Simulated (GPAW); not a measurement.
# 1T-HgBr2 monolayer: simulated STM images

What would a tunnelling microscope show on 1T-HgBr2 monolayer?

Main program and level: GPAW 26.7.0; GPAW, PAW setups; layer in a repeated cell with vacuum, relaxation of atoms and in-plane cell, in the first sound run; inputs show where later runs differ.

### Step 1. The starting structure

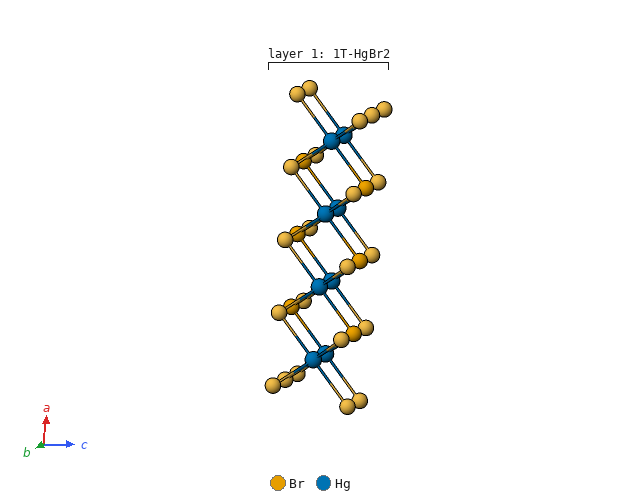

Start, viewed from the side, with the c axis across the page; bromine orange, mercury blue. 3×1×1 cells are drawn. Some periodic images of atoms are drawn too.

The cell holds 3 atoms: 2 Br and 1 Hg. Its edges and angles: a = 3.444 Å, b = 3.444 Å, c = 16.944 Å, α = 90.0°, β = 90.0°, γ = 120.0°. Vacuum lies along c.

### Step 2. Relaxation

Forces are removed first; all later runs use this geometry.

Input file run.py:

```python
import json
import numpy as np
from ase import Atoms
from ase.filters import FrechetCellFilter
from ase.optimize import BFGS
from gpaw import GPAW, PW

slab = Atoms(
    ['Br', 'Hg', 'Br'],
    positions=[
        [1.72193, 0.99416, 7.00000],
        [0.00000, 0.00000, 8.47217],
        [-0.00000, 1.98832, 9.94433]],
    cell=[[3.44386, 0.0, 0.0], [-1.72193, 2.98247, 0.0], [0.0, 0.0, 16.9443]],
    pbc=[True, True, True])

slab.calc = GPAW(mode=PW(600), xc='PBE', kpts={'size': (9, 9, 1), 'gamma': True},
                 occupations={'name': 'fermi-dirac', 'width': 0.05}, nbands='160%',
                 convergence={'density': 1e-05}, maxiter=200,
                 symmetry={'tolerance': 1e-3}, txt='slab.txt')
result = {}
# The in-plane cell is free; stress needs a cell that repeats along all three vectors
path = []
opt = BFGS(FrechetCellFilter(slab, mask=[1, 1, 0, 0, 0, 1]), maxstep=0.2)
opt.attach(lambda: path.append((slab.get_potential_energy(), slab.positions.tolist(), slab.get_forces().tolist())))
result['relaxed'] = bool(opt.run(fmax=0.02, steps=45))
result['path'] = path
result['cell'] = slab.cell.tolist()
print('in-plane lattice', slab.cell.cellpar().round(4)[[0, 1, 5]])
energy = slab.get_potential_energy()
fermi = slab.calc.get_fermi_level()
v = slab.calc.get_electrostatic_potential().mean((0, 1)) - fermi
n = slab.calc.get_pseudo_density().mean((0, 1))
L = slab.cell[2, 2]
z = np.arange(len(v)) * L / len(v)
low, high = slab.positions[:, 2].min(), slab.positions[:, 2].max()
below, above = np.interp([low - 4.8, high + 4.8], z, v)
slopes = [np.interp(x, z, np.gradient(v, z)) for x in (low - 4.8, high + 4.8)]
eps = np.array([[slab.calc.get_eigenvalues(k, s) for k in range(len(slab.calc.get_ibz_k_points()))]
                for s in range(slab.calc.get_number_of_spins())]) - fermi
top, bottom = eps[eps < 0].max(), eps[eps > 0].min()
dipole = slab.get_dipole_moment()[2]
print(f'energy {energy:.4f} eV, Fermi level {fermi:.4f} eV, dipole {dipole:.5f} e A')
print(f'potential 4.8 A off the faces, from the Fermi level: lower {below:.4f} eV, upper {above:.4f} eV')
print(f'slope of the potential there: lower {slopes[0]:.5f}, upper {slopes[1]:.5f} eV/A')
print(f'nearest levels on the mesh: {top:.4f} and {bottom:.4f} eV')
print('magnetic moment', round(slab.get_magnetic_moment(), 3))
result.update(energy=energy, fermi=fermi, dipole=dipole, below=below, above=above, slopes=slopes, edges=[top, bottom],
              z=z.tolist(), v=v.tolist(), n=n.tolist(), positions=slab.positions.tolist(),
              forces=slab.get_forces(apply_constraint=False).tolist(), moments=slab.get_magnetic_moments().tolist())
json.dump(result, open('result.json', 'w'))
```

On the command line:

```
> OMP_NUM_THREADS=1 OPENBLAS_NUM_THREADS=1 python run.py
```

What it wrote:

```text
Step          Energy          fmax
BFGS:    0       -2.012681        6.702903
BFGS:    1       -3.763925        4.269815
BFGS:    2       -5.133844        1.683805
BFGS:    3       -5.394397        0.765711
BFGS:    4       -5.447277        0.347165
BFGS:    5       -5.457336        0.363155
BFGS:    6       -5.468385        0.413451
BFGS:    7       -5.490027        0.428507
BFGS:    8       -5.518094        0.347269
BFGS:    9       -5.540627        0.165943
BFGS:   10       -5.547241        0.051277
BFGS:   11       -5.547667        0.006600
in-plane lattice [  4.1455   4.1455 120.    ]
energy -5.5477 eV, Fermi level -2.8129 eV, dipole 0.00035 e A
potential 4.8 A off the faces, from the Fermi level: lower 5.9136 eV, upper 5.9125 eV
slope of the potential there: lower 0.00024, upper 0.00030 eV/A
nearest levels on the mesh: -1.1382 and 0.9775 eV
magnetic moment 0.0
```

The job ended after 12 min (1 thread of Intel Xeon Platinum 8375C at 2.90GHz (Ice Lake), shared host; peak memory 0.39 GiB).

This step gave:

| Quantity | Value |
| --- | --- |
| dipole along the normal | 3.51e-4 e·Å |
| levels nearest the Fermi level on the mesh | -1.138, 0.9775 eV from the Fermi level |

The electrostatic potential energy of an electron (without an applied field's), less the Fermi level, planar mean by z:

```csv
z (Å),"electrostatic potential energy of an electron (without an applied field's), less the Fermi level, planar mean (eV)"
0,5.91
2,5.91
4,5.91
6,3.61
8,-4.67
10,-8.89
12,5.83
14,5.91
16,5.91
```

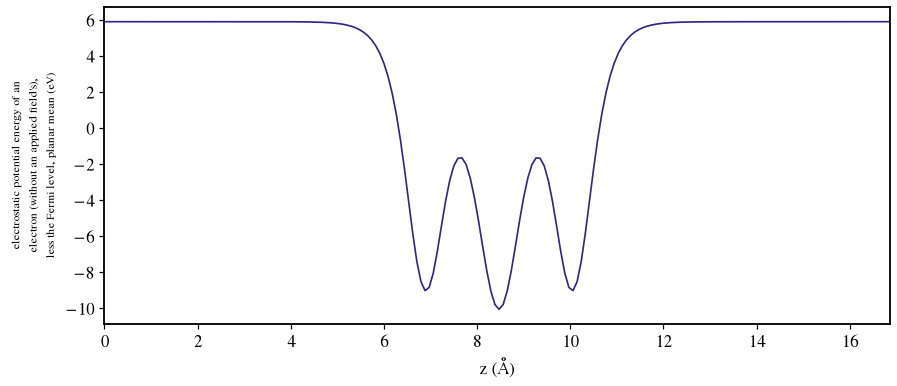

Electrostatic potential energy of an electron (without an applied field's), less the Fermi level, planar mean, plotted against z.

The pseudo valence density, planar mean by z:

```csv
z (Å),"pseudo valence density, planar mean (e/Å³)"
2,0
4,2.4e-4
6,0.119
8,0.566
10,0.269
12,0.00453
14,8.9e-6
```

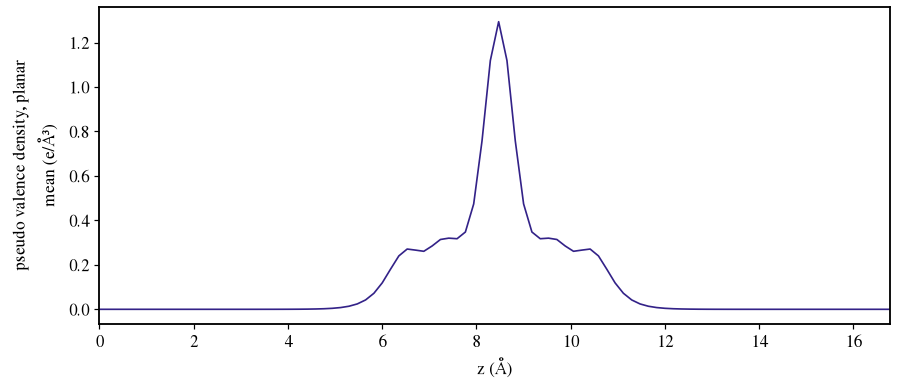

Pseudo valence density, planar mean, plotted against z.

The relaxation lowered the energy of the cell by 3.53 eV (energies extrapolated to zero smearing; the optimiser's log prints free energies). The largest force left on a free atom is 0.0025 eV/Å.

### Step 3. Plane waves, PBE

With the geometry fixed, the planar mean of the potential gives the vacuum level on each side.

This step: GPAW, PAW setups; slab in vacuum (GPAW 26.7.0).

The cell differs from the one that the last finished run ended in (c 16.944 → 17.171 Å).

Input file run.py:

```python
import json
import numpy as np
from ase import Atoms
from ase.dft.stm import STM
from gpaw import GPAW, PW

slab = Atoms(
    ['Br', 'Hg', 'Br'],
    positions=[
        [2.07273, 1.19669, 7.00000],
        [-0.00000, 0.00000, 8.58559],
        [0.00000, 2.39339, 10.17117]],
    cell=[[4.14546, -0.0, 0.0], [-2.07273, 3.59007, 0.0], [0.0, 0.0, 17.1712]],
    pbc=[True, True, False])

slab.calc = GPAW(mode=PW(400), xc='PBE', kpts={'size': (9, 9, 1), 'gamma': True},
                 occupations={'name': 'fermi-dirac', 'width': 0.05}, nbands='160%',
                 convergence={'density': 1e-05}, maxiter=200,
                 poissonsolver={'dipolelayer': 'xy'},
                 symmetry={'tolerance': 1e-3}, txt='slab.txt')
result = {}
energy = slab.get_potential_energy()
fermi = slab.calc.get_fermi_level()
v = slab.calc.get_electrostatic_potential().mean((0, 1)) - fermi
n = slab.calc.get_pseudo_density().mean((0, 1))
L = slab.cell[2, 2]
z = np.arange(len(v)) * L / len(v)
low, high = slab.positions[:, 2].min(), slab.positions[:, 2].max()
below, above = np.interp([low - 4.8, high + 4.8], z, v)
slopes = [np.interp(x, z, np.gradient(v, z)) for x in (low - 4.8, high + 4.8)]
eps = np.array([[slab.calc.get_eigenvalues(k, s) for k in range(len(slab.calc.get_ibz_k_points()))]
                for s in range(slab.calc.get_number_of_spins())]) - fermi
top, bottom = eps[eps < 0].max(), eps[eps > 0].min()
dipole = slab.get_dipole_moment()[2]
print(f'energy {energy:.4f} eV, Fermi level {fermi:.4f} eV, dipole {dipole:.5f} e A')
print(f'potential 4.8 A off the faces, from the Fermi level: lower {below:.4f} eV, upper {above:.4f} eV')
print(f'slope of the potential there: lower {slopes[0]:.5f}, upper {slopes[1]:.5f} eV/A')
print(f'nearest levels on the mesh: {top:.4f} and {bottom:.4f} eV')
print('magnetic moment', round(slab.get_magnetic_moment(), 3))
result.update(energy=energy, fermi=fermi, dipole=dipole, below=below, above=above, slopes=slopes, edges=[top, bottom],
              z=z.tolist(), v=v.tolist(), n=n.tolist(), positions=slab.positions.tolist(),
              forces=slab.get_forces(apply_constraint=False).tolist(), moments=slab.get_magnetic_moments().tolist())

# Images need the states of the whole zone, up to time reversal
slab.calc = slab.calc.fixed_density(symmetry={'point_group': False}, txt='states.txt', nbands='250%',
                                    convergence={'bands': 'CBM+1.8'})
stm = STM(slab)
result['stm'] = []
for bias in [-2.0, -1.0, 1.5]:
    height = high + 3.5
    current = stm.get_averaged_current(bias, height)
    x, y, h = stm.scan(bias, current)
    i, f = divmod(height / L * stm.ldos.shape[2], 1)
    I = abs((1 - f) * stm.ldos[:, :, int(i)] + f * stm.ldos[:, :, int(i) + 1])
    print(f'bias {bias} V: mean current at 3.5 A {current:.4e}, corrugation {np.ptp(h):.4f} A')
    result['stm'].append(dict(bias=bias, current=current, h=(h - high).tolist(), I=I.tolist()))
json.dump(result, open('result.json', 'w'))
```

What it wrote:

```text
energy -5.4861 eV, Fermi level -2.8638 eV, dipole -0.00031 e A
potential 4.8 A off the faces, from the Fermi level: lower 5.9213 eV, upper 5.9250 eV
slope of the potential there: lower -0.00007, upper 0.00007 eV/A
nearest levels on the mesh: -1.1288 and 0.9849 eV
magnetic moment 0.0
bias -2.0 V: mean current at 3.5 A 1.1578e-05, corrugation 0.5016 A
bias -1.0 V: mean current at 3.5 A 0.0000e+00, corrugation 0.0000 A
bias 1.5 V: mean current at 3.5 A 6.6432e-06, corrugation 0.1940 A
```

Run time: 2.4 min. Hardware: 1 thread; peak memory 0.4 GiB.

This step gave:

```
dipole along the normal                    : -3.10e-4 e·Å
levels nearest the Fermi level on the mesh : -1.129, 0.9849 eV from the Fermi level
upper work function                        : 5.925 eV
lower work function                        : 5.921 eV
corrugation -2                             : 0.5016 Å
corrugation 1.5                            : 0.1940 Å
upper ionisation energy                    : 7.054 eV
```

Table of electrostatic potential energy of an electron (without an applied field's), less the Fermi level, planar mean by z:

```csv
z (Å),"electrostatic potential energy of an electron (without an applied field's), less the Fermi level, planar mean (eV)"
0,5.92
1,5.92
2,5.92
3,5.92
4,5.92
5,5.85
6,4.30
7,-8.92
8,-3.17
9,-5.54
10,-8.00
11,3.13
12,5.81
13,5.92
14,5.92
15,5.92
16,5.93
17,5.92
```

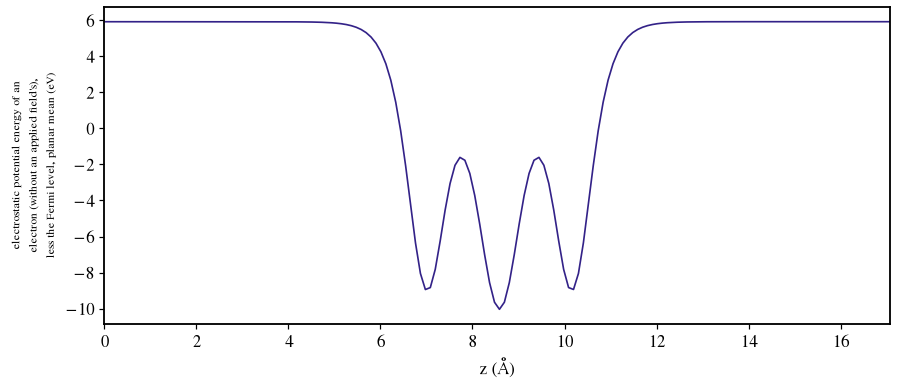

Electrostatic potential energy of an electron (without an applied field's), less the Fermi level, planar mean against z.

Pseudo valence density, planar mean against z:

```csv
z (Å),"pseudo valence density, planar mean (e/Å³)"
3,6.8e-6
4,1.7e-4
5,0.00397
6,0.0871
7,0.267
8,0.442
9,0.646
10,0.285
11,0.140
12,0.00663
13,3.0e-4
14,1.3e-5
```

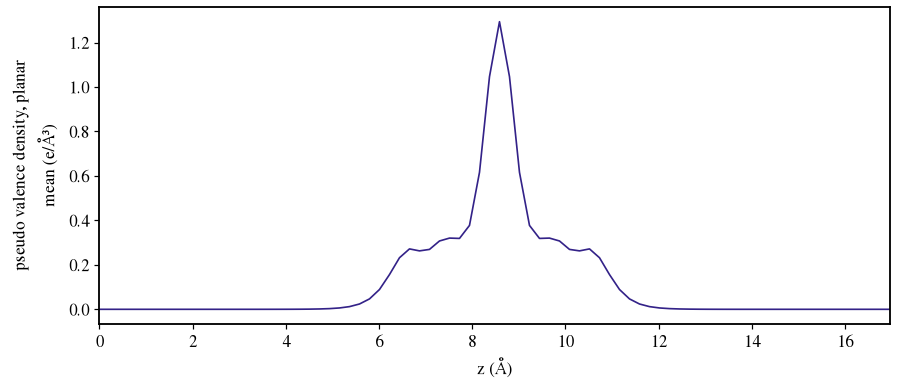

Pseudo valence density, planar mean, plotted against z.

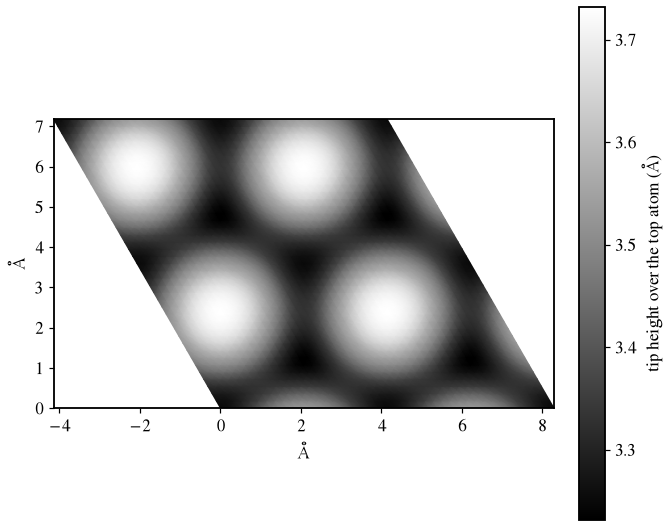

Tip height over the top atom over a1 and a2. Sample bias -2 V, constant current at the mean current 3.5 Å over the top atom. The cell is repeated, with its origin at the lower left corner.

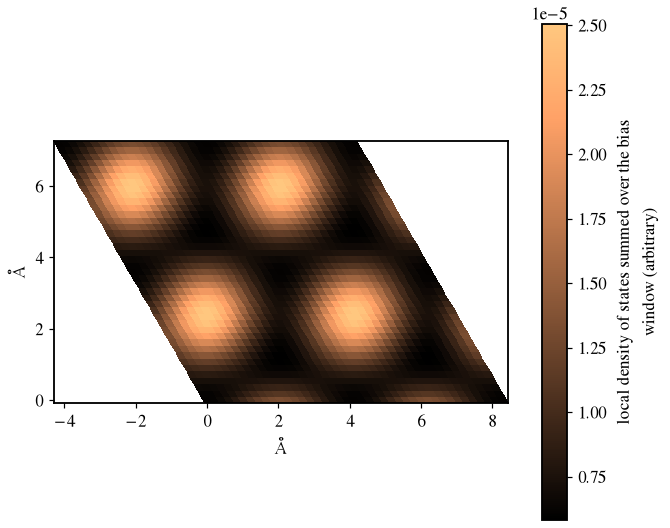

Local density of states summed over the bias window over a1 and a2. Sample bias -2 V, constant height 3.5 Å over the top atom. The cell is repeated, with its origin at the lower left corner.

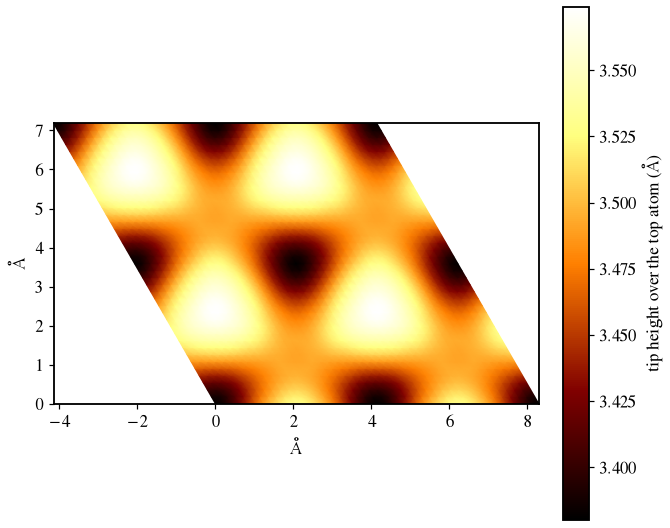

Tip height over the top atom over a1 and a2. Sample bias 1.5 V, constant current at the mean current 3.5 Å over the top atom. The cell is repeated, with its origin at the lower left corner.

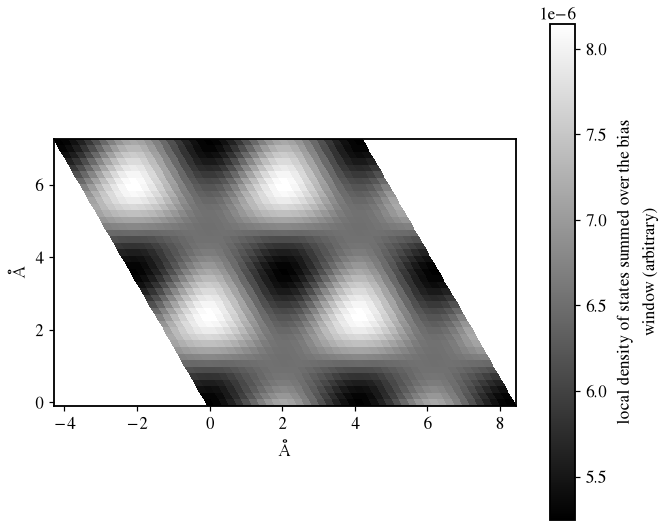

Local density of states summed over the bias window over a1 and a2. Sample bias 1.5 V, constant height 3.5 Å over the top atom. The cell is repeated, with its origin at the lower left corner.

The layer is gapped, so the Fermi level lies somewhere inside the gap, set by smearing and numerics, and these work functions are no property of the material; the band edges below the vacuum level are. The potential is flat to 7.0e-5 eV/Å where it is read, so the vacuum is wide enough. At -1 V the search found no usable constant-current contour near the set height, since the window lies inside the gap and carries no current, so the printed corrugation is no image; it is left out.

### Step 4. Outcome

```json
{"work function, both faces (Fermi level placed in the gap by the smearing)": "5.92 eV", "ionisation energy from the upper face (highest filled level on the mesh)": "7.05 eV", "electron affinity from the upper face (lowest empty Kohn-Sham level on the mesh)": "4.94 eV", "dipole along the normal": "-3.1e-4 e Å", "corrugation at -2 V": "0.502 Å", "corrugation at 1.5 V": "0.194 Å"}
```

What this shows: The corrugation at constant current is largest at -2 V, where the tip height varies by 0.50 Å over the cell. Negative sample bias images filled states, positive bias empty ones. The levels nearest the Fermi level on the mesh lie 2.11 eV apart, so the slab is gapped there: the smearing puts the Fermi level inside the gap, and from either face the ionisation energy is the work function plus 1.1 eV. Both are Kohn-Sham levels on the mesh, and semilocal gaps are too small, so the affinity tends to come out too large and the ionisation energy too small. The images are of Tersoff-Hamann type: an s-wave tip, no tip-sample forces, heights closer than in a microscope. The starting lattice was a guess from atomic radii; the relaxation moved it by 20 %. With elements this heavy, spin-orbit coupling can move band edges by tenths of an eV. Biases count from a Fermi level whose place in the gap is arbitrary, so only their reach past the band edges has a meaning. The small printed dipole stands for a step of 3.8 meV from the lower to the upper face, and the probes find 3.7 meV; values this small are near the numerical noise of both. The layer's cell and atoms come from the relaxation; spin-orbit coupling and temperature are left out.

[Logs are printed without paths, hosts, clocks, repeated set-up lines and the standing remarks that a program may print on its own settings, such as how far it seeks lower states.]

[Hosts, paths, dates, database ids (printed as entryN), source tags and the programs' standing remarks are cut or masked in the printed files.]
